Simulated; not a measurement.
# Ir: from a guess to a relaxed structure

Aim: relax a trial structure of Ir and see where it ends, then test the end with a random kick.

Computed with an electronic-structure code (DFT PBE, scalar-relativistic, plane waves, PAW, unless a step's input says otherwise).

1 further run of the same task is left out (it didn't finish).

## (1) The starting structure

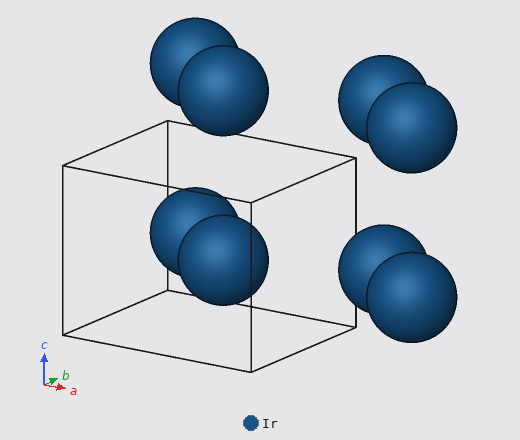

Start, viewed slightly off an axis; iridium blue. 2×1×2 cells are drawn.

As a file:

```
CELL_PARAMETERS angstrom
5.02927 0.00000 0.00000
-2.51463 4.35547 0.00000
0.00000 0.00000 2.90603
ATOMIC_POSITIONS crystal
Ir 0.33333 0.66667 0.50000
Ir 0.66667 0.33333 0.50000
```

The cell is invented: 5-connected net of one element (P6/mmm, No. 191). The dimensions are guesses.

## (2) Probe: one point on a coarse mesh

Input file input.yaml:

```yaml
crystal:
  lattice:
    - [5.0292683, 0.0, 0.0]
    - [-2.51463415, 4.35547411, 0.0]
    - [0.0, 0.0, 2.90602589]
  atoms:
    - { symbol: Ir, position: [0.33333333, 0.66666667, 0.5] }
    - { symbol: Ir, position: [0.66666667, 0.33333333, 0.5] }
basis:
  ecutwfc: 420
kpoints:
  mp_grid: { grid: [6, 6, 6] }
hamiltonian:
  xc: pbe
scf:
  occupations: { method: gaussian, width: 0.1 }
  lower_state_search: "off"
output:
  forces: true
  stress: true
  eigenvalues: true
```

Run with:

```bash
dft run input.yaml --threads 1 --pin off --max-ram 2560MiB --backend cpu --events-out ev --progress --plain --runs-dir out
```

The log of the run, cut to the lines that bear on the results:

```text
Warning: RAYON_NUM_THREADS=1 ignored (pool sized by the plan → 1); use --threads N
[...]
Pseudopotentials: kind: paw
Pseudopotential: Ir, paw, valence charge 17, recommended cutoff 420 eV (normal), Ir.paw
Functional definition: PBE
[...]
Crystal: 2 atoms, lattice volume = 63.656 Å³
Basis set: ecut = 420 eV, 1263 PW (Γ), exchange–correlation on 72×72×40 points (8 copies of the dense FFT grid, shifted against one another)
Bands: 21, of which v1, the nominal top of the filled ones, is band 17 counted from 1 (16 counted from 0)
Symmetry: 24 space group operations
Space group: P6/mmm (ITA 191), of the structure as read, at distance tolerance 4.0e-5 Å
k-points: 28 of 216
[...]
SCF converged after 7 iterations
Free energy (F): -23865.144615 eV
[...]
E sigma→0 (E₀):  -23865.126187 eV
Entropy (-TS):   -0.036856 eV (-18.428 meV/atom)
Fermi energy:    8.037540 eV
[...]
--- Forces (eV/Å), atoms counted from 1 ---
  atom   1  Ir    -0.00000000    -0.00000000     0.00000000
  atom   2  Ir     0.00000000     0.00000000     0.00000000
[...]
--- Stress (GPa, compression-positive) ---
      -26.644427       0.000000       0.000000
        0.000000     -26.644427       0.000000
        0.000000       0.000000     -28.287572
  P = ⅓ Tr σ = -27.1921 GPa (-271.921 kbar)
--- Band table (eV; the first three rows and the last of 28) ---
  k-point 0: bands = ["-83.4428", "-83.4306", "-40.3447", "-40.3447", "-40.2120", "-40.2120", "-40.1488", "-40.1257", "2.7068", "4.8923", "5.0558", "6.1610", "6.1610", "6.5463", "6.5463", "7.6228", "7.6228", "8.5073", "8.5073", "12.9019", "12.9019"]
[...]
```

Wall time 1.8 s (1 thread of Arm Neoverse V1, shared host); peak memory 0.31 GiB.

The probe gives pressure -27.2 GPa, largest force 0.00 eV/Å, gap on this mesh none (metal). A guess like this is first relaxed loosely on the coarse mesh.

## (3) Coarse relaxation

input.yaml: that of step 2 with these lines changed.

```diff
@@ -21 +21,6 @@
   eigenvalues: true
+relax:
+  adjacent_minimum: "off"
+  f_tol: 0.04
+  max_steps: 70
+  cell: { stress_tol: 0.4 }
```

Run with:

```bash
dft run input.yaml --threads 1 --pin off --max-ram 2560MiB --backend cpu --events-out ev --progress --plain --runs-dir out
```

The log of the run:

```text
Warning: RAYON_NUM_THREADS=1 ignored (pool sized by the plan → 1); use --threads N
Engine: dft, aarch64-unknown-linux-gnu
[... 3 set-up lines as earlier in the session ...]
  parameter kappa = 0.804
  parameter beta = 0.06672455060314922
  exchange = pbe_x(kappa = kappa, mu = beta*pi^2/3)
  correlation = pbe_c(beta = beta)
Crystal: 2 atoms, lattice volume = 63.656 Å³
Basis set: ecut = 420 eV, 1263 PW (Γ), exchange–correlation on 72×72×40 points (8 copies of the dense FFT grid, shifted against one another)
Bands: 21, of which v1, the nominal top of the filled ones, is band 17 counted from 1 (16 counted from 0)
[... 2 set-up lines as earlier in the session ...]
k-points: 28 of 216
Non-local potential: Ir, projectors of the file, l = 0: 3, l = 1: 2, l = 2: 2, l = 3: 1
PAW form: soft (Blöchl's): semilocal exchange-correlation on the pseudo side does not see the compensation charge
PAW one-centre angular grid: Ir, 590 points (default); XC on 64 Gauss nodes
Initial density: superposition of atomic densities (neutral atoms: chi_scale 0, normalization atom), corrected by the library's trained network
Initial wavefunctions: pseudopotential atomic-orbital guess
Functional: x = pbe(κ = 0.804, μ = 0.2195149727645171), c = pbe(β = 0.06672455060314922)
SCF iter   1: F=—  HF=-23865.157202 eV  |F-HF|=—  |Δ(HF+E_count)|=         —  Δρ=1.39e-2  dr2=6.19e-2  ethr=1.77e-3  ⟨swp⟩=4.5  Hψ=2218  notcnv=0
preconditioner: auto → LDOS  [metal: Δε(μ)=0.036 eV  Ē_g=3.752 eV  σ=0.100 eV  W_gap=0.20  n_scr=8 (ndim 8)  ℏωp=19.7 eV  f_vac=0.156  D(μ)=7.23/eV (n_scr^D=100)  β→1.0]
SCF iter   2: F=—  HF=-23865.168771 eV  |F-HF|=—  |Δ(HF+E_count)|=   1.16e-2  Δρ=1.59e-2  dr2=9.90e-2  ethr=1.82e-4  ⟨swp⟩=2.3  Hψ=1346  notcnv=0
SCF iter   3: F=—  HF=-23865.144664 eV  |F-HF|=—  |Δ(HF+E_count)|=   2.41e-2  Δρ=2.26e-3  dr2=1.96e-3  ethr=1.82e-4  ⟨swp⟩=1.8  Hψ=839  notcnv=0
SCF iter   4: F=—  HF=-23865.144630 eV  |F-HF|=—  |Δ(HF+E_count)|=   3.48e-5  Δρ=2.82e-4  dr2=2.70e-5  ethr=5.78e-6  ⟨swp⟩=2.0  Hψ=808  notcnv=0
SCF iter   5: F=—  HF=-23865.144616 eV  |F-HF|=—  |Δ(HF+E_count)|=   1.35e-5  Δρ=9.61e-5  dr2=6.26e-6  ethr=7.94e-8  ⟨swp⟩=2.1  Hψ=904  notcnv=0
SCF iter   6: F=—  HF=-23865.144615 eV  |F-HF|=—  |Δ(HF+E_count)|=   1.32e-6  Δρ=3.21e-5  dr2=3.05e-7  ethr=1.84e-8  ⟨swp⟩=2.1  Hψ=851  notcnv=0
SCF iter   7: F=-23865.144615 eV  HF=-23865.144615 eV  |F-HF|=2.80e-8  |Δ(HF+E_count)|=   1.46e-7  Δρ=4.55e-6  dr2=1.60e-8  ethr=2.94e-10  ⟨swp⟩=5.4  Hψ=2294  notcnv=0
SCF 1 converged in 7 iterations: F = -23865.144615 eV  dr2 = 1.60e-8
relax step   1: F+E_penalty+E_count = -23865.14461506 eV  Δ(F+E_penalty+E_count) = +0.000e0 eV  max|allowed force component| = 3.701e-17 eV/Å  Δτ_max = 0.0000 Å  P = -27.192 GPa  Ω = 63.656 Å³  (7 SCF iters, dr2 threshold 1.00e-7 eV, accepted)
Crystal: 2 atoms, lattice volume = 54.976 Å³
Basis set: ecut = 420 eV, 1077 PW (Γ), exchange–correlation on 72×72×40 points (8 copies of the dense FFT grid, shifted against one another)
Initial density: handed on by an earlier stage of this run
Initial wavefunctions: those handed on with the density
iter 1 solved again at ethr=7.90e-5 eV; its pass at ethr=3.10e-3 eV (dr2=2.68e-2 eV) is discarded
SCF iter   1: F=—  HF=-23866.641370 eV  |F-HF|=—  |Δ(HF+E_count)|=         —  Δρ=7.61e-3  dr2=2.90e-2  ethr=7.90e-5  ⟨swp⟩=1.1  Hψ=3173  notcnv=0
preconditioner: auto → LDOS  [metal: Δε(μ)=0.051 eV  Ē_g=4.416 eV  σ=0.100 eV  W_gap=0.28  n_scr=8 (ndim 8)  ℏωp=21.2 eV  f_vac=0.126  D(μ)=6.06/eV (n_scr^D=68)  β→1.0]
SCF iter   2: F=—  HF=-23866.634025 eV  |F-HF|=—  |Δ(HF+E_count)|=   7.35e-3  Δρ=4.02e-3  dr2=6.07e-3  ethr=7.90e-5  ⟨swp⟩=2.1  Hψ=1063  notcnv=0
SCF iter   3: F=—  HF=-23866.633387 eV  |F-HF|=—  |Δ(HF+E_count)|=   6.37e-4  Δρ=1.06e-3  dr2=4.53e-4  ethr=1.79e-5  ⟨swp⟩=2.1  Hψ=993  notcnv=0
SCF iter   4: F=—  HF=-23866.633352 eV  |F-HF|=—  |Δ(HF+E_count)|=   3.50e-5  Δρ=4.24e-4  dr2=6.41e-5  ethr=1.33e-6  ⟨swp⟩=2.5  Hψ=1069  notcnv=0
SCF iter   5: F=—  HF=-23866.633333 eV  |F-HF|=—  |Δ(HF+E_count)|=   1.90e-5  Δρ=7.00e-5  dr2=1.53e-6  ethr=1.88e-7  ⟨swp⟩=2.7  Hψ=1004  notcnv=0
SCF iter   6: F=-23866.633336 eV  HF=-23866.633336 eV  |F-HF|=4.96e-8  |Δ(HF+E_count)|=   2.77e-6  Δρ=9.41e-6  dr2=9.79e-8  ethr=5.88e-10  ⟨swp⟩=6.1  Hψ=2537  notcnv=0
SCF 2 converged in 6 iterations: F = -23866.633336 eV  dr2 = 9.79e-8
relax step   2: F+E_penalty+E_count = -23866.63333613 eV  Δ(F+E_penalty+E_count) = -1.489e0 eV  max|allowed force component| = 2.313e-18 eV/Å  Δτ_max = 0.0000 Å  P = -26.900 GPa  Ω = 54.976 Å³  energy of the carried Pulay correction = +1.550e-3 eV  (6 SCF iters, dr2 threshold 2.00e-7 eV, accepted)
Crystal: 2 atoms, lattice volume = 47.349 Å³
Basis set: ecut = 420 eV, 939 PW (Γ), exchange–correlation on 72×72×40 points (8 copies of the dense FFT grid, shifted against one another)
iter 1 solved again at ethr=5.72e-5 eV; its pass at ethr=3.10e-3 eV (dr2=1.95e-2 eV) is discarded
SCF iter   1: F=—  HF=-23867.799530 eV  |F-HF|=—  |Δ(HF+E_count)|=         —  Δρ=7.39e-3  dr2=2.02e-2  ethr=5.72e-5  ⟨swp⟩=1.3  Hψ=3475  notcnv=0
preconditioner: auto → LDOS  [metal: Δε(μ)=0.045 eV  Ē_g=5.252 eV  σ=0.100 eV  W_gap=0.24  n_scr=8 (ndim 8)  ℏωp=22.9 eV  f_vac=0.094  D(μ)=5.13/eV (n_scr^D=68)  β→1.0]
SCF iter   2: F=—  HF=-23867.794873 eV  |F-HF|=—  |Δ(HF+E_count)|=   4.66e-3  Δρ=3.73e-3  dr2=4.71e-3  ethr=5.72e-5  ⟨swp⟩=2.0  Hψ=1044  notcnv=0
SCF iter   3: F=—  HF=-23867.794302 eV  |F-HF|=—  |Δ(HF+E_count)|=   5.71e-4  Δρ=9.80e-4  dr2=3.06e-4  ethr=1.38e-5  ⟨swp⟩=2.7  Hψ=1052  notcnv=0
SCF iter   4: F=—  HF=-23867.794292 eV  |F-HF|=—  |Δ(HF+E_count)|=   1.04e-5  Δρ=3.57e-4  dr2=4.03e-5  ethr=9.00e-7  ⟨swp⟩=2.5  Hψ=1064  notcnv=0
SCF iter   5: F=—  HF=-23867.794279 eV  |F-HF|=—  |Δ(HF+E_count)|=   1.33e-5  Δρ=6.44e-5  dr2=2.82e-6  ethr=1.19e-7  ⟨swp⟩=2.6  Hψ=1045  notcnv=0
SCF iter   6: F=—  HF=-23867.794280 eV  |F-HF|=—  |Δ(HF+E_count)|=   1.67e-6  Δρ=1.64e-5  dr2=2.81e-7  ethr=8.29e-9  ⟨swp⟩=2.0  Hψ=799  notcnv=0
SCF iter   7: F=-23867.794280 eV  HF=-23867.794280 eV  |F-HF|=1.35e-9  |Δ(HF+E_count)|=   8.99e-8  Δρ=2.59e-6  dr2=4.39e-9  ethr=5.88e-10  ⟨swp⟩=4.5  Hψ=2001  notcnv=0
SCF 3 converged in 7 iterations: F = -23867.794280 eV  dr2 = 4.39e-9
relax step   3: F+E_penalty+E_count = -23867.79428027 eV  Δ(F+E_penalty+E_count) = -1.161e0 eV  max|allowed force component| = 4.626e-17 eV/Å  Δτ_max = 0.0000 Å  P = -19.878 GPa  Ω = 47.349 Å³  energy of the carried Pulay correction = +3.114e-3 eV  (7 SCF iters, dr2 threshold 2.00e-7 eV, accepted)
Crystal: 2 atoms, lattice volume = 41.287 Å³
Basis set: ecut = 420 eV, 795 PW (Γ), exchange–correlation on 72×72×40 points (8 copies of the dense FFT grid, shifted against one another)
iter 1 solved again at ethr=3.17e-5 eV; its pass at ethr=3.10e-3 eV (dr2=1.08e-2 eV) is discarded
SCF iter   1: F=—  HF=-23868.313381 eV  |F-HF|=—  |Δ(HF+E_count)|=         —  Δρ=7.04e-3  dr2=1.08e-2  ethr=3.17e-5  ⟨swp⟩=1.2  Hψ=3511  notcnv=0
preconditioner: auto → LDOS  [metal: Δε(μ)=0.036 eV  Ē_g=6.076 eV  σ=0.100 eV  W_gap=0.20  n_scr=8 (ndim 8)  ℏωp=24.5 eV  f_vac=0.061  D(μ)=3.16/eV (n_scr^D=32)  β→1.0]
SCF iter   2: F=—  HF=-23868.311706 eV  |F-HF|=—  |Δ(HF+E_count)|=   1.67e-3  Δρ=2.42e-3  dr2=1.75e-3  ethr=3.17e-5  ⟨swp⟩=2.0  Hψ=973  notcnv=0
SCF iter   3: F=—  HF=-23868.311337 eV  |F-HF|=—  |Δ(HF+E_count)|=   3.69e-4  Δρ=8.17e-4  dr2=1.90e-4  ethr=5.16e-6  ⟨swp⟩=2.0  Hψ=1017  notcnv=0
SCF iter   4: F=—  HF=-23868.311283 eV  |F-HF|=—  |Δ(HF+E_count)|=   5.38e-5  Δρ=1.62e-4  dr2=8.01e-6  ethr=5.60e-7  ⟨swp⟩=2.8  Hψ=1089  notcnv=0
SCF iter   5: F=—  HF=-23868.311282 eV  |F-HF|=—  |Δ(HF+E_count)|=   1.10e-6  Δρ=4.17e-5  dr2=5.45e-7  ethr=2.36e-8  ⟨swp⟩=2.8  Hψ=1076  notcnv=0
SCF iter   6: F=-23868.311282 eV  HF=-23868.311282 eV  |F-HF|=2.14e-9  |Δ(HF+E_count)|=   1.52e-8  Δρ=5.23e-6  dr2=1.28e-8  ethr=5.88e-10  ⟨swp⟩=4.9  Hψ=2283  notcnv=0
SCF 4 converged in 6 iterations: F = -23868.311282 eV  dr2 = 1.28e-8
relax step   4: F+E_penalty+E_count = -23868.31128208 eV  Δ(F+E_penalty+E_count) = -5.170e-1 eV  max|allowed force component| = 4.395e-17 eV/Å  Δτ_max = 0.0000 Å  P = -3.123 GPa  Ω = 41.287 Å³  energy of the carried Pulay correction = +4.524e-3 eV  (6 SCF iters, dr2 threshold 2.00e-7 eV, accepted)
Crystal: 2 atoms, lattice volume = 40.583 Å³
iter 1 solved again at ethr=7.83e-7 eV; its pass at ethr=3.10e-3 eV (dr2=2.66e-4 eV) is discarded
SCF iter   1: F=—  HF=-23868.320487 eV  |F-HF|=—  |Δ(HF+E_count)|=         —  Δρ=1.12e-3  dr2=2.41e-4  ethr=7.83e-7  ⟨swp⟩=2.1  Hψ=3472  notcnv=0
preconditioner: auto → LDOS  [metal: Δε(μ)=0.066 eV  Ē_g=6.189 eV  σ=0.100 eV  W_gap=0.35  n_scr=8 (ndim 8)  ℏωp=24.7 eV  f_vac=0.059  D(μ)=2.65/eV (n_scr^D=32)  β→1.0]
SCF iter   2: F=—  HF=-23868.320447 eV  |F-HF|=—  |Δ(HF+E_count)|=   4.00e-5  Δρ=2.16e-4  dr2=1.36e-5  ethr=7.10e-7  ⟨swp⟩=2.6  Hψ=997  notcnv=0
SCF iter   3: F=—  HF=-23868.320453 eV  |F-HF|=—  |Δ(HF+E_count)|=   6.92e-6  Δρ=1.05e-4  dr2=3.29e-6  ethr=4.00e-8  ⟨swp⟩=2.0  Hψ=1017  notcnv=0
SCF iter   4: F=—  HF=-23868.320453 eV  |F-HF|=—  |Δ(HF+E_count)|=   9.08e-7  Δρ=2.82e-5  dr2=2.67e-7  ethr=9.68e-9  ⟨swp⟩=2.5  Hψ=1022  notcnv=0
SCF iter   5: F=-23868.320452 eV  HF=-23868.320453 eV  |F-HF|=1.23e-8  |Δ(HF+E_count)|=   7.24e-8  Δρ=7.54e-6  dr2=1.80e-8  ethr=5.88e-10  ⟨swp⟩=4.1  Hψ=1910  notcnv=0
SCF 5 converged in 5 iterations: F = -23868.320452 eV  dr2 = 1.80e-8
relax step   5: F+E_penalty+E_count = -23868.32045249 eV  Δ(F+E_penalty+E_count) = -9.170e-3 eV  max|allowed force component| = 5.089e-17 eV/Å  Δτ_max = 0.0000 Å  P = +0.010 GPa  Ω = 40.583 Å³  energy of the carried Pulay correction = +4.700e-3 eV  (5 SCF iters, dr2 threshold 2.00e-7 eV, accepted)
Crystal: 2 atoms, lattice volume = 40.589 Å³
iter 1 solved again at ethr=1.36e-8 eV; its pass at ethr=3.10e-3 eV (dr2=4.61e-6 eV) is discarded
SCF iter   1: F=—  HF=-23868.320547 eV  |F-HF|=—  |Δ(HF+E_count)|=         —  Δρ=1.29e-4  dr2=3.72e-6  ethr=1.36e-8  ⟨swp⟩=3.0  Hψ=3275  notcnv=0
preconditioner: auto → LDOS  [metal: Δε(μ)=0.061 eV  Ē_g=6.187 eV  σ=0.100 eV  W_gap=0.33  n_scr=8 (ndim 8)  ℏωp=24.7 eV  f_vac=0.059  D(μ)=2.71/eV (n_scr^D=32)  β→1.0]
SCF iter   2: F=—  HF=-23868.320542 eV  |F-HF|=—  |Δ(HF+E_count)|=   5.45e-6  Δρ=5.27e-5  dr2=7.12e-7  ethr=1.10e-8  ⟨swp⟩=2.1  Hψ=826  notcnv=0
SCF iter   3: F=-23868.320541 eV  HF=-23868.320541 eV  |F-HF|=5.84e-8  |Δ(HF+E_count)|=   9.71e-8  Δρ=1.68e-5  dr2=8.24e-8  ethr=5.88e-10  ⟨swp⟩=5.9  Hψ=2332  notcnv=0
SCF 6 converged in 3 iterations: F = -23868.320541 eV  dr2 = 8.24e-8
relax step   6: F+E_penalty+E_count = -23868.32054138 eV  Δ(F+E_penalty+E_count) = -8.889e-5 eV  max|allowed force component| = 3.932e-17 eV/Å  Δτ_max = 0.0000 Å  P = -0.007 GPa  Ω = 40.589 Å³  energy of the carried Pulay correction = +4.698e-3 eV  (3 SCF iters, dr2 threshold 2.00e-7 eV, accepted)
Basis set: ecut = 420 eV, 795 PW (Γ), exchange–correlation on 60×60×36 points (8 copies of the dense FFT grid, shifted against one another)
Initial wavefunctions: pseudopotential atomic-orbital guess (no wavefunctions were taken with the density)
iter 1 solved again at ethr=2.73e-7 eV; its pass at ethr=3.10e-3 eV (dr2=9.28e-5 eV) is discarded
SCF iter   1: F=—  HF=-23868.314332 eV  |F-HF|=—  |Δ(HF+E_count)|=         —  Δρ=9.73e-4  dr2=5.21e-5  ethr=2.73e-7  ⟨swp⟩=3.1  Hψ=3916  notcnv=0
preconditioner: auto → LDOS  [metal: Δε(μ)=0.061 eV  Ē_g=6.187 eV  σ=0.100 eV  W_gap=0.33  n_scr=8 (ndim 8)  ℏωp=24.7 eV  f_vac=0.059  D(μ)=2.72/eV (n_scr^D=32)  β→1.0]
SCF iter   2: F=—  HF=-23868.314344 eV  |F-HF|=—  |Δ(HF+E_count)|=   1.22e-5  Δρ=1.35e-4  dr2=3.47e-6  ethr=1.53e-7  ⟨swp⟩=2.0  Hψ=1061  notcnv=0
SCF iter   3: F=—  HF=-23868.314342 eV  |F-HF|=—  |Δ(HF+E_count)|=   1.88e-6  Δρ=3.76e-5  dr2=5.28e-7  ethr=1.02e-8  ⟨swp⟩=2.0  Hψ=1063  notcnv=0
SCF iter   4: F=—  HF=-23868.314342 eV  |F-HF|=—  |Δ(HF+E_count)|=   1.50e-7  Δρ=4.75e-6  dr2=7.25e-9  ethr=1.55e-9  ⟨swp⟩=2.5  Hψ=1004  notcnv=0
SCF iter   5: F=-23868.314342 eV  HF=-23868.314342 eV  |F-HF|=1.82e-10  |Δ(HF+E_count)|=  8.99e-10  Δρ=1.27e-6  dr2=3.60e-10  ethr=3.76e-12  ⟨swp⟩=5.0  Hψ=2112  notcnv=0
SCF 7 converged in 5 iterations: F = -23868.314342 eV  dr2 = 3.60e-10
relax step   7: F+E_penalty+E_count = -23868.31434176 eV  Δ(F+E_penalty+E_count) = +6.200e-3 eV  max|allowed force component| = 3.701e-17 eV/Å  Δτ_max = 0.0000 Å  P = -0.019 GPa  Ω = 40.589 Å³  stress off target by 2.86e-2 GPa  SCF on the basis re-selected at this cell (its energy is not comparable with the rows above)  (5 SCF iters)
basis re-selected at this cell: Δ(F+E_penalty+E_count) = +6.200e-3 eV, ΔP = -0.013 GPa vs the last step (what re-selecting the basis moved, of the pressure what is left beyond the Pulay correction that the steps carried, after the strain that the cell walked since its last selection, with what the two solves' SCF thresholds leave and, on support functions, any second-order correction that the steps lacked; it is no measure of the basis error at this ecutwfc). The dense FFT grid was sized anew with the basis: this SCF ran on 30×30×18 points, the steps before it on 36×36×20, so part of this shift can come from that change (see relax.cell in the input reference). This SCF's stress stands 2.86e-2 GPa from its target on what of the cell is left free (relax.cell.stress_tol is 4.00e-1 GPa) and its largest allowed force component is 3.70e-17 eV/Å (relax.f_tol is 4.00e-2 eV/Å): within both
SCF converged after 5 iterations
Free energy (F): -23868.314342 eV
Harris-Foulkes:  -23868.314342 eV  (|F-HF|=1.82e-10)
Internal energy: -23868.300742 eV  (E = F + TS)
E sigma→0 (E₀):  -23868.307542 eV
Entropy (-TS):   -0.013600 eV (-6.800 meV/atom)
Fermi energy:    16.162017 eV
--- Per-component energies (eV) ---
  E_band       = -468.622047
  E_kinetic    = 1240.845190
  E_local      = -3540.384294  (includes V_loc(G=0)·N_el)
  E_nonlocal   = 148.591803
  E_hartree    = 1371.190824
  E_xc         = -532.206975
  E_vxc        = -595.067845  (∫ρ·V_xc dr)
  E_paw        = -18447.579194  (= ΣΔE_a)
  E_vpaw       = -464.988211  (= ΣTr[D̂ρ^β])
  E_aug_tail   = 0.000123  (compensation charges beyond the density's cutoff)
  E_ewald      = -4108.758220
  E_smearing   = -0.013600  (= −TS)
  E_closure    = 0.000000  (closes the sum)
  Σ components = -23868.314342   (vs F -23868.314342, Δ=0.00e0)
--- Forces (eV/Å), atoms counted from 1 ---
  atom   1  Ir    -0.00000000    -0.00000000     0.00000000
  atom   2  Ir     0.00000000     0.00000000     0.00000000
  max |Σ_I F_I| component: 3.47e-18 eV/Å
--- Stress (GPa, compression-positive) ---
       -0.028563      -0.000000       0.000000
       -0.000000      -0.028563       0.000000
        0.000000       0.000000      -0.001134
  P = ⅓ Tr σ = -0.0194 GPa (-0.194 kbar)
--- Band table (eV; the first three rows and the last of 28) ---
  k-point 0: bands = ["-76.1747", "-76.0558", "-33.4116", "-33.4116", "-32.6935", "-32.6935", "-32.6422", "-32.4954", "8.0005", "10.3919", "11.5006", "12.8422", "12.8422", "13.0944", "13.0944", "15.0542", "15.0542", "17.1872", "17.1872", "22.5659", "22.5659"]
  k-point 1: bands = ["-76.1635", "-76.0450", "-33.3923", "-33.3923", "-32.8251", "-32.6781", "-32.6781", "-32.6667", "8.8829", "11.1699", "12.6832", "12.6832", "12.9393", "13.2713", "13.2713", "14.0356", "14.0356", "16.3534", "16.3534", "24.3528", "24.3528"]
  k-point 2: bands = ["-76.1411", "-76.0233", "-33.3535", "-33.3535", "-33.1803", "-33.0001", "-32.6473", "-32.6473", "10.3132", "11.5585", "11.5585", "13.6103", "13.6103", "13.6748", "13.6748", "13.8189", "14.9704", "14.9704", "16.6545", "24.0529", "26.4061"]
  k-point 27: bands = ["-76.0713", "-76.0713", "-33.4122", "-33.2582", "-33.2582", "-32.9866", "-32.9866", "-32.5481", "10.1340", "11.3278", "11.8745", "11.8745", "12.4482", "12.4482", "15.1155", "17.0324", "17.0324", "18.3681", "21.1332", "21.5300", "21.5300"]
--- Relaxed structure (6 steps of the walk, 6 accepted, 1 SCFs on fresh bases) ---
  F+E_penalty+E_count = -23868.31434176 eV   max|allowed force component| = 3.701e-17 eV/Å   (the final SCF, on the basis selected at the relaxed cell)
  cell:  # Å, volume = 40.5891 Å³
    - [4.266242892964602, 0.0, 0.0]
    - [-2.133121446482301, 3.6946747240221613, 0.0]
    - [0.0, 0.0, 2.5750611813970825]
  atoms:
    - { symbol: Ir, position: [0.33333333333333337, 0.6666666666666667, 0.5] }
    - { symbol: Ir, position: [0.6666666666666667, 0.33333333333333337, 0.5] }
```

Wall time 13 s (1 thread of Arm Neoverse V1, shared host); peak memory 0.32 GiB.

Relaxation path:

```csv
step,E - E(step 1) (eV/cell),largest force component (eV/Å),pressure (GPa),volume (Å³)
1,0.0000,0.0000,-27.19,63.66
2,-1.4887,0.0000,-26.90,54.98
3,-2.6497,0.0000,-19.88,47.35
4,-3.1667,0.0000,-3.12,41.29
5,-3.1758,0.0000,0.01,40.58
6,-3.1759,0.0000,-0.01,40.59
7,-3.1697,0.0000,-0.02,40.59
```

Step 1 is the start. Step 7 repeats the geometry before it on a plane-wave basis chosen anew for that cell, so its energy need not be comparable with the rows above.

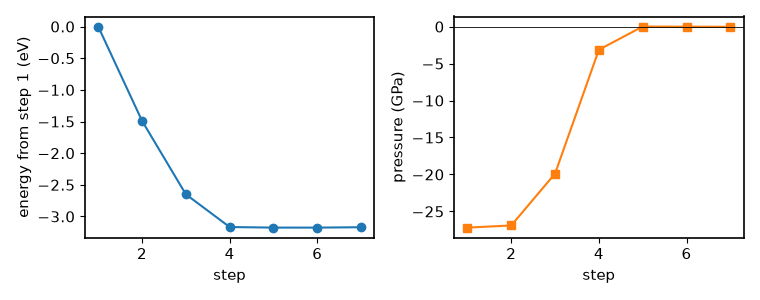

Energy and pressure along the relaxation.

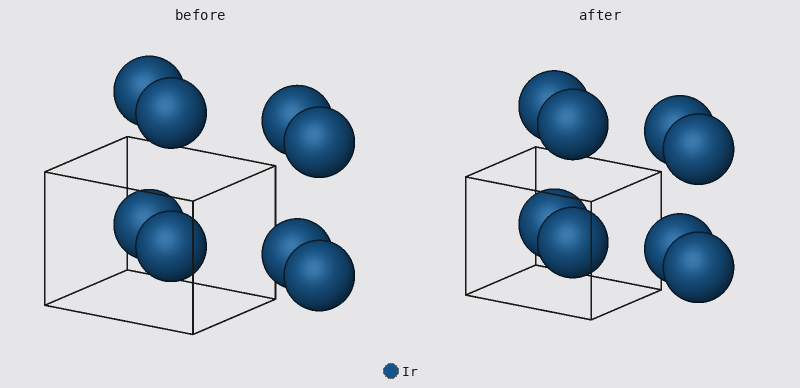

Before and after, at one scale.

|  | before | after | change |
| --- | --- | --- | --- |
| a (Å) | 5.029 | 4.266 | -15.2 % |
| b (Å) | 5.029 | 4.266 | -15.2 % |
| c (Å) | 2.906 | 2.575 | -11.4 % |
| volume (Å³/atom) | 31.83 | 20.29 | -36.2 % |
| shortest distance (Å) | 2.904 | 2.463 | -15.2 % |
| space group (0.01 Å) | P6/mmm | P6/mmm | same |

Forces and stress were held to the start's 24 operations: a distortion of lower symmetry was not tested.

[end of part 1 of 4]
